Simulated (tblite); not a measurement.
# Run report: C16H15B, frequency calculation

C16H15B, computed with GFN2-xTB harmonic vibrations, gas phase (tblite 0.8.0).

It belongs to a series of runs on one base structure; here: H replaced by B(CH3)2.

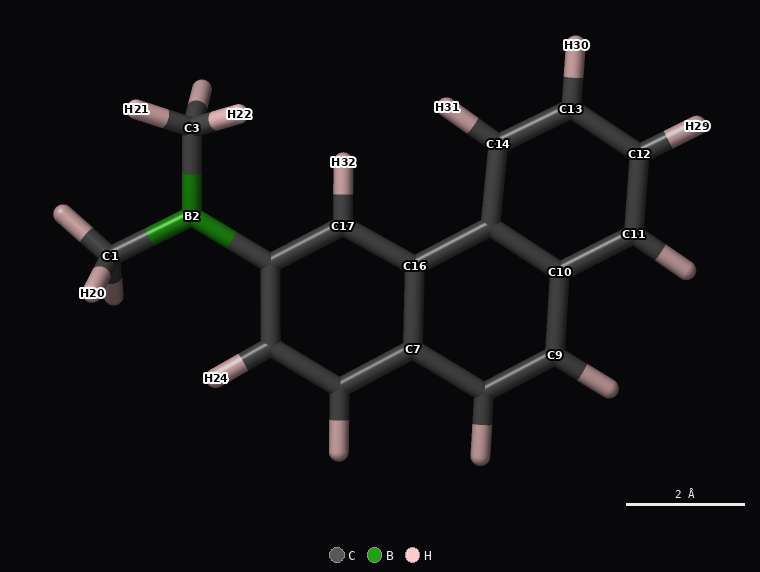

Fig. 1: The structure (stick view, seen on its broad side; atoms are numbered from 1 in the order of the input).

## Input file
```
{"job": {"kind": "ir", "xc": "GFN2-xTB", "basis": "xTB"}, "charge": 0, "multiplicity": 1}
C     -4.596055     0.172794    -0.318960
B     -3.165995     0.800402    -0.085471
C     -3.026280     2.369335     0.034735
C     -1.910816    -0.124598     0.019856
C     -2.032701    -1.507408     0.272249
C     -0.933382    -2.317162     0.354286
C      0.362292    -1.800065     0.190536
C      1.500845    -2.648536     0.274274
C      2.750621    -2.150536     0.139096
C      2.966891    -0.761038    -0.086918
C      4.271968    -0.254518    -0.195151
C      4.495182     1.081605    -0.404881
C      3.410046     1.950773    -0.519667
C      2.125067     1.477253    -0.417632
C      1.861609     0.116512    -0.194770
C      0.526272    -0.416499    -0.056288
C     -0.625560     0.377034    -0.136118
H     -4.590965    -0.680252    -0.994347
H     -5.324937     0.889524    -0.690264
H     -4.977975    -0.192673     0.635702
H     -3.947857     2.853794     0.350635
H     -2.231225     2.694556     0.702277
H     -2.791153     2.773174    -0.951631
H     -3.016000    -1.931136     0.411100
H     -1.046122    -3.375432     0.547512
H      1.339281    -3.702470     0.452859
H      3.614795    -2.797127     0.204284
H      5.102465    -0.940660    -0.104575
H      5.502479     1.463763    -0.479974
H      3.583825     3.003869    -0.687353
H      1.309110     2.176717    -0.508251
H     -0.520944     1.430609    -0.339307
```

The first line tells a small driver script what to run in tblite; the rest is the geometry in Å.

Hardware: 1 CPU thread, shared host.

Launched with:
```bash
OMP_NUM_THREADS=1 python <driver script> task.json out
```

## Log
```
mode    cm-1     km/mol
  1      27.9      0.61
  2      48.4      0.06
  3      88.7      1.19
  4      89.2      0.62
  5     111.0      1.05
  6     114.9      0.13
  7     121.7      0.67
  8     215.7      0.50
  9     219.1      0.36
 10     237.2      0.08
 11     259.5      0.03
 12     336.5      0.10
 13     361.7      1.66
 14     388.1      1.72
 15     395.2      0.09
 16     399.5      0.42
 17     426.9      0.72
 18     454.7      0.33
 19     483.5      1.98
 20     507.4      0.17
 21     519.6      1.31
 22     579.2      1.93
 23     591.0      2.59
 24     620.2      0.02
 25     678.5      0.13
 26     695.7     10.98
 27     710.8      3.56
 28     739.9      1.34
 29     747.9      0.32
 30     758.7     14.24
 31     806.4      0.37
 32     812.8      6.15
 33     847.2     57.04
 34     857.3      4.19
 35     865.2      8.83
 36     866.7     97.42
 37     871.2     11.07
 38     876.6      2.20
 39     887.5      0.52
 40     911.7      0.27
 41     919.3      0.34
 42     924.3      0.58
 43     927.4      0.06
 44    1005.3      9.72
 45    1077.8     37.05
 46    1097.3     11.11
 47    1114.2     11.70
 48    1141.3    115.54
 49    1171.6      2.73
 50    1180.8      4.19
 51    1186.5     13.77
 52    1218.3    190.13
 53    1225.1     42.19
 54    1236.7      9.31
 55    1254.9     84.52
 56    1268.6      8.49
 57    1292.7      2.16
 58    1354.9      4.65
 59    1361.3      7.10
 60    1380.3     19.06
 61    1382.4     30.97
 62    1387.1     15.13
 63    1406.8      4.86
 64    1421.6      8.47
 65    1440.3      5.50
 66    1486.5      0.75
 67    1489.6      1.18
 68    1496.5     10.41
 69    1502.7      0.65
 70    1504.8      2.50
 71    1508.5      0.82
 72    1552.0      0.72
 73    1583.9     38.20
 74    1604.9      3.56
 75    1612.2      1.97
 76    2986.2      5.87
 77    2989.9     44.07
 78    3024.3     24.43
 79    3026.9     40.77
 80    3032.4     32.76
 81    3036.0     64.36
 82    3059.6     14.16
 83    3062.8     19.66
 84    3068.4      9.63
 85    3074.9      7.82
 86    3076.4    110.49
 87    3088.0    134.98
 88    3088.8     17.45
 89    3097.2     11.45
 90    3108.3     38.80
```

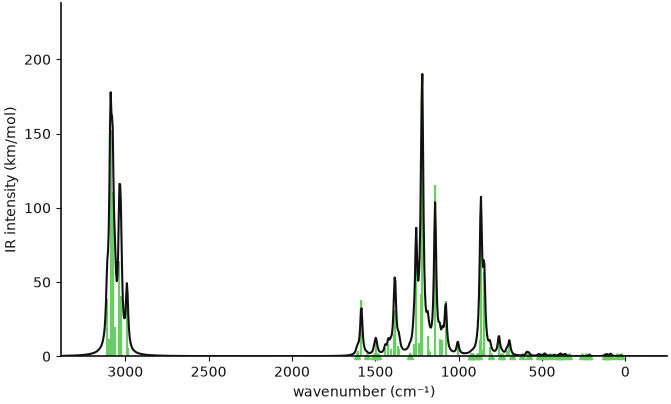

Fig. 2: Harmonic infrared spectrum, unscaled: sticks (degenerate modes added up, dark ones marked on the axis) with a Lorentzian envelope of 16 cm⁻¹ full width, scaled to the tallest stick. 90 modes from 28 to 3108 cm⁻¹, none imaginary. The strongest line is at 1218 cm⁻¹ (190 km/mol).

## Summary

| quantity | value |
| --- | --- |
| outcome | converged |
| total energy | −1173.6453 eV |
| zero-point energy | 160.2110 kcal/mol |
| wall time | 2.6 s |
| peak memory | 0.18 GiB |

Hardware used: one thread of Arm Neoverse V2. The machine was shared with other jobs.
